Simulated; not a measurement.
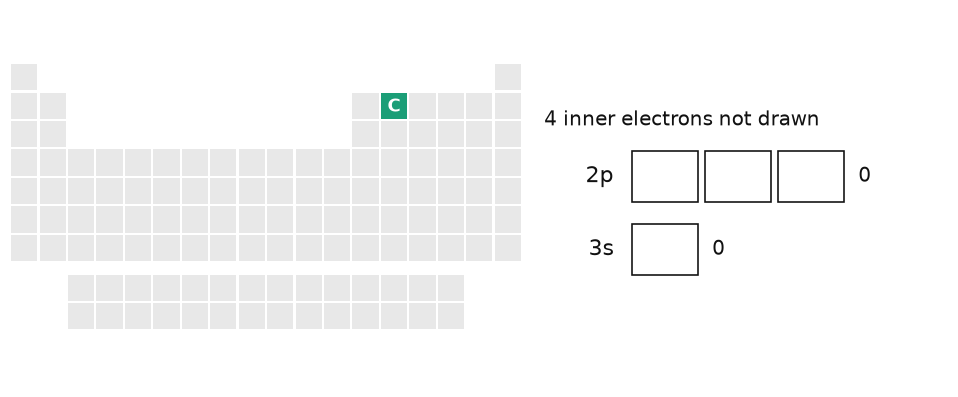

*Left, the place of carbon in the periodic table; right, the outer shells as the input fills them: a box for each of the 2l + 1 orbitals, shaded by the share of the shell that is filled, with the electron count at the right.*

Run report: C²⁺, atomic calculation

System: the C²⁺ ion in the configuration [He] 2s2. The nucleus has an rms radius of 2.3541 fm.
Method: Dirac Kohn-Sham, LDA (Slater exchange, Perdew-Wang correlation), spin-unpolarised, spherical densities, finite nucleus (the in-house radial solver).

## Input file
```
Z 6
configuration [He] 2s2 2p0 3s0
relativity Dirac
functional lda,pw
spin unpolarised
j_filling average
nucleus finite rms 2.3541 fm
c 137.035999084
```

Energies in input and log are in hartree, lengths in bohr (the nuclear radius in fm).

The run was one of a batch that the task file lists, launched with:
```bash
python <driver script> task.json out
```

## The program's output
```
1s1/2   1   2.0000         -11.24391631
2s1/2   1   2.0000          -1.47618918
2p1/2   1   0.0000          -1.17069714
2p3/2   1   0.0000          -1.17012901
3s1/2   1   0.0000          -0.43019968
Etot -36.14543465221411
Ekin 35.99966472799082
Encl -80.11918608027295
Eh 11.981409677966237
Exc -4.007322977898211
err 1.499832105370777e-09
it 12
```

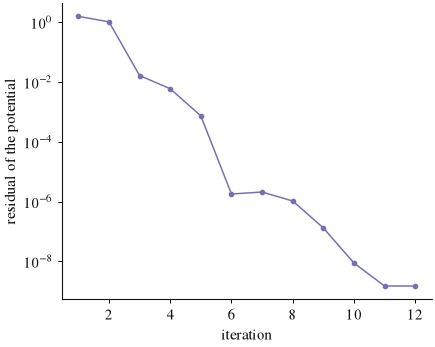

*Convergence: residual of the potential against the iteration.*

The residual falls almost steadily, with no more than small rises or pauses. It goes from 1.6 to 1.5×10⁻⁹ in 12 steps.

## Orbitals

| orbital | occupation | energy (eV) | ⟨r⟩ (bohr) | outer maximum (bohr) |
| --- | --- | --- | --- | --- |
| 1s | 2 | −305.963 | 0.2720 | 0.175 |
| 2s | 2 | −40.169 | 1.366 | 1.13 |
| 2p1/2 | 0 | −31.856 | 1.316 | 1.01 |
| 2p3/2 | 0 | −31.841 | 1.316 | 1.01 |
| 3s | 0 | −11.706 | 3.708 | 3.38 |

## Slater integrals of the outer shells (hartree)

```csv
integral,value
"F0(2s1/2,2s1/2)",0.6621
"F0(2s1/2,1s1/2)",0.9299
"G0(2s1/2,1s1/2)",0.0758
"F0(2s1/2,2p1/2)",0.6743
"G1(2s1/2,2p1/2)",0.4124
"F0(1s1/2,1s1/2)",3.4688
"F0(1s1/2,2p1/2)",0.9655
"G1(1s1/2,2p1/2)",0.1181
"F0(2p1/2,2p1/2)",0.6939
"F2(2p1/2,2p1/2)",0.3250
```

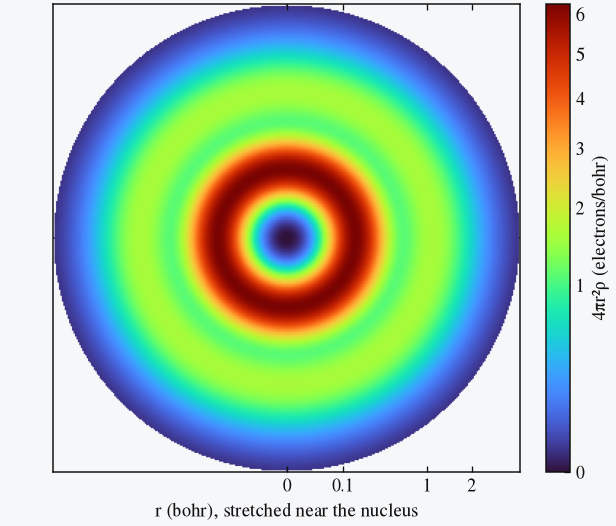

*The radial density 4πr²ρ as a disc about the nucleus, with the radius drawn as r to the power 0.4.*

There are 2 maxima, at r = 0.172 and 1.12 bohr, parted by a minimum at 0.645 bohr, inside which lie 2.1 electrons.

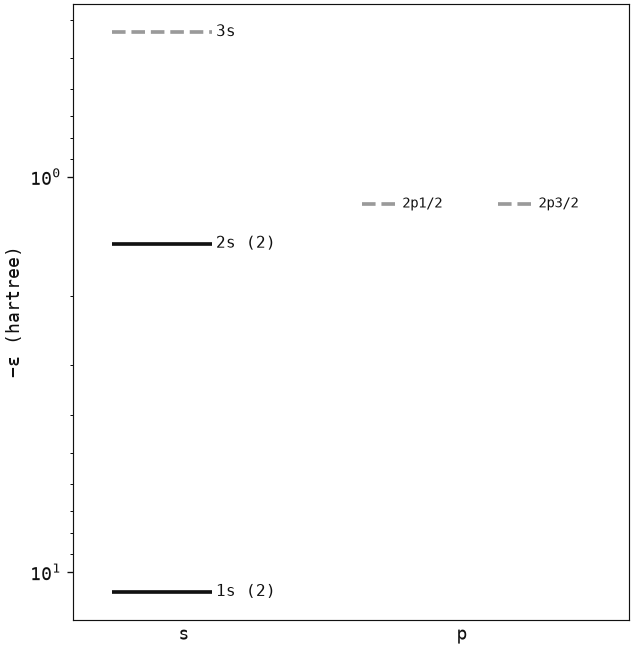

*The occupied levels and a few empty ones, on a logarithmic scale of binding energy, are drawn (occupations in brackets, the lower j at the left of each column, empty levels dashed).*

The highest occupied level is 2s at −1.48 hartree. From the top down the occupied levels run 2s (−1.48 hartree), 1s (−11.24 hartree). The lowest empty level drawn is 2p1/2 at −1.17 hartree. Spin-orbit splittings: 2p 0.000568 hartree.

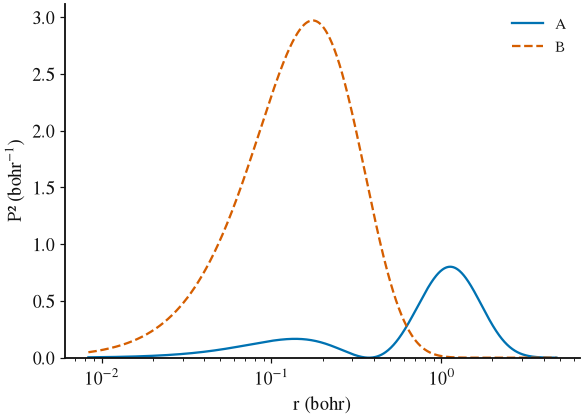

*The radial probability densities P² (large components) of 2s and 1s.*

A is 2s; B is 1s. 1s: outer maximum at 0.175 bohr, ⟨r⟩ = 0.272 bohr, 0 nodes, eigenvalue −306.0 eV; 2s: outer maximum at 1.13 bohr, ⟨r⟩ = 1.37 bohr, 1 node, eigenvalue −40.2 eV.

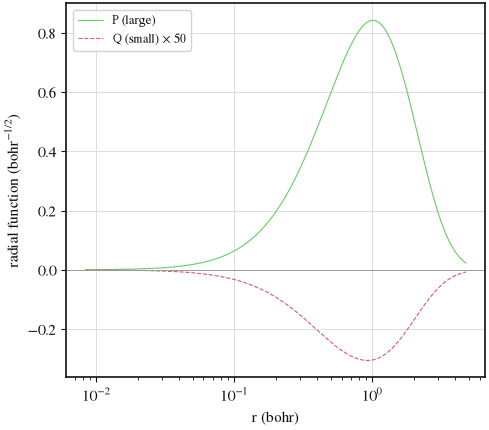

*The large and small radial components of the 2p3/2 spinor.*

The spinor has κ = −2: the large component has l = 1 and 0 radial nodes, the small one has l = 2. The small component carries 0.0051 % of the norm; ⟨r⟩ = 1.32 bohr and the eigenvalue is −31.8 eV.

## Summary

```
                       quantity                                                                 value
                        outcome                                                             converged
                   total energy                                                    −36.145435 hartree
                 kinetic energy                                                     35.999665 hartree
        electron–nucleus energy                                                    −80.119186 hartree
                 Hartree energy                                                     11.981410 hartree
    exchange–correlation energy                                                     −4.007323 hartree
radius at density 0.001 e/bohr³                                                             2.80 bohr
                 SCF iterations                                                                    12
                       hardware  1 thread of Arm Neoverse N1, 45 GiB of memory available, shared host
```

## Remarks

The nucleus was changed on purpose (rms radius × 0.953), so it needn't be that of the element.

Cost: the run behind this needed 0.04 s of wall time on one thread of Arm Neoverse N1. The machine was shared with other jobs, which can slow a run.
